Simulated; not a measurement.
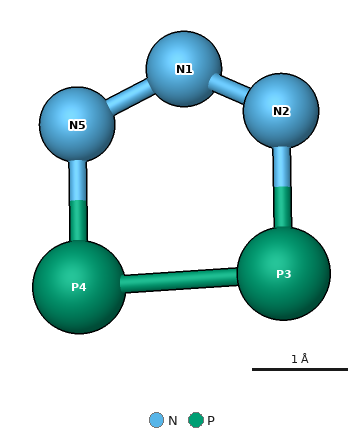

*The structure (ball-and-stick view, seen at a tilt; atoms are numbered from 1 in the order of the input).*

**Run report: P₂N₃ (charge −1), single-point calculation**

System: P₂N₃, charge −1, multiplicity 3.
Method: UHF-CCSD(T), frozen core/def2-TZVPPD.

The geometry comes from this level: PBE0-D4/def2-TZVPPD.

### The input
```yaml
crystal:
  periodic: [false, false, false]
  atoms:
    - { symbol: "N", position_ang: [-0.07384385, -1.47914483, -0.1950504] }
    - { symbol: "N", position_ang: [1.08851448, -0.96290388, -0.26160815] }
    - { symbol: P, position_ang: [1.17847142, 0.71578977, 0.14219801] }
    - { symbol: P, position_ang: [-1.09946934, 0.82330714, 0.1874922] }
    - { symbol: "N", position_ang: [-1.18413271, -0.85561821, -0.21646166] }
magnetization:
  spin_polarized: true
  initial_magnetization: 2
total_charge: -1
basis:
  gaussian: { orbitals: def2-TZVPPD.json }
correlation:
  method: ccsd_t
scf:
  omitted_lower_state_checks: [cluster_reference]
```

Machine: 4 threads of Arm Neoverse N1, 98 GiB of memory available, shared host.

Launched with:
```bash
dft run input.yaml --threads 4 --pin off --max-ram 10240MiB --backend cpu --events-out ev --progress --plain --runs-dir out
```

### Output
```
Engine: dft, aarch64-unknown-linux-gnu
Functional definition: HF
  exchange = exact_x
  correlation = 0
these checks for a lower state are left out or cut short: cluster_reference
1295 factors; integrals over basis functions are off by at most 8.7e-4 eV
mean field evaluation 1: about -22983.5359 eV, gradient 2.6e1 eV
mean field evaluation 2: about -22983.5406 eV, gradient 2.6e1 eV
mean field evaluation 4: about -22987.6726 eV, gradient 4.5e0 eV
mean field evaluation 8: about -22988.2831 eV, gradient 1.2e0 eV
mean field evaluation 16: about -22988.6082 eV, gradient 1.9e-1 eV
mean field evaluation 32: about -22988.6090 eV, gradient 1.7e-1 eV
mean field evaluation 64: about -22983.5383 eV, gradient 2.6e1 eV
mean field evaluation 96: about -22988.6111 eV, gradient 1.3e-4 eV
mean field -22988.61113835 eV, -844.8158770941 hartree, gradient 2.4e-6 eV, S^2 2.082037; 8 other end points of the search recorded, 0 dependent functions left out
13 core orbitals not correlated: weight in the atoms' cores, before any rotation towards them, 1.000 or more for the frozen orbitals, at most 0.000 for the correlated occupied ones
reference -22988.61113835 eV, -844.8158770941 hartree; 14, 12 occupied and 180, 182 virtual orbitals, 1295 factors
second order -23.56818369 eV of doubles, -0.00000000 eV of singles
cycle   1  -22.75443357 eV  change    8.1e-1 eV  update   1.8e-1
cycle   2  -23.68806481 eV  change   -9.3e-1 eV  update   6.9e-2
cycle   3  -23.95119809 eV  change   -2.6e-1 eV  update   4.4e-2
cycle   4  -23.95412561 eV  change   -2.9e-3 eV  update   2.1e-2
cycle   5  -23.95128327 eV  change    2.8e-3 eV  update   1.6e-2
cycle   6  -23.96249688 eV  change   -1.1e-2 eV  update   1.2e-2
cycle   7  -23.96723880 eV  change   -4.7e-3 eV  update   1.0e-2
cycle   8  -23.97818876 eV  change   -1.1e-2 eV  update   8.4e-3
cycle   9  -23.99097534 eV  change   -1.3e-2 eV  update   6.5e-3
cycle  10  -23.98959657 eV  change    1.4e-3 eV  update   3.8e-3
cycle  11  -23.99271027 eV  change   -3.1e-3 eV  update   2.5e-3
cycle  12  -23.99483937 eV  change   -2.1e-3 eV  update   1.3e-3
cycle  13  -23.99521185 eV  change   -3.7e-4 eV  update   7.7e-4
cycle  14  -23.99604548 eV  change   -8.3e-4 eV  update   4.9e-4
cycle  15  -23.99550491 eV  change    5.4e-4 eV  update   3.6e-4
cycle  16  -23.99572223 eV  change   -2.2e-4 eV  update   2.8e-4
cycle  17  -23.99557043 eV  change    1.5e-4 eV  update   2.0e-4
cycle  18  -23.99572858 eV  change   -1.6e-4 eV  update   1.3e-4
cycle  19  -23.99576128 eV  change   -3.3e-5 eV  update   6.8e-5
cycle  20  -23.99575135 eV  change    9.9e-6 eV  update   4.1e-5
cycle  21  -23.99574543 eV  change    5.9e-6 eV  update   2.2e-5
```

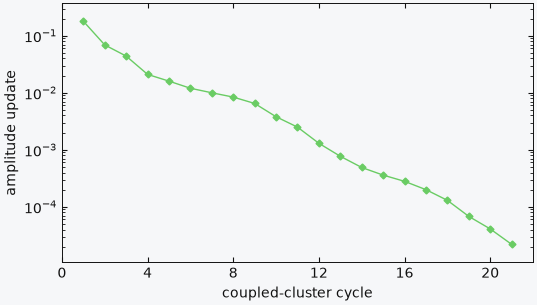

*Convergence of the coupled-cluster equations: amplitude update against the coupled-cluster cycle.*

The residual falls at every step.

```
perturbative correction -1.62543038 eV, -0.0597334648 hartree
Total energy: -23014.23231417 eV, -845.7574379387 hartree
Checks for a lower state left out: cluster_reference
```

### Key numbers

```json
{"quantity": "outcome", "value": "converged"}
{"quantity": "total energy", "value": "−23014.2323 eV"}
{"quantity": "mean-field energy", "value": "−22988.6111 eV"}
{"quantity": "CCSD correlation", "value": "−23.9957 eV"}
{"quantity": "(T) correction", "value": "−1.6254 eV"}
{"quantity": "T1 diagnostic", "value": "0.054"}
{"quantity": "⟨S²⟩", "value": "2.082"}
{"quantity": "SCF solution under orbital rotations", "value": "stable"}
{"quantity": "wall time", "value": "7.5 min (CPU time 30 min)"}
{"quantity": "peak memory", "value": "7 GiB"}
```
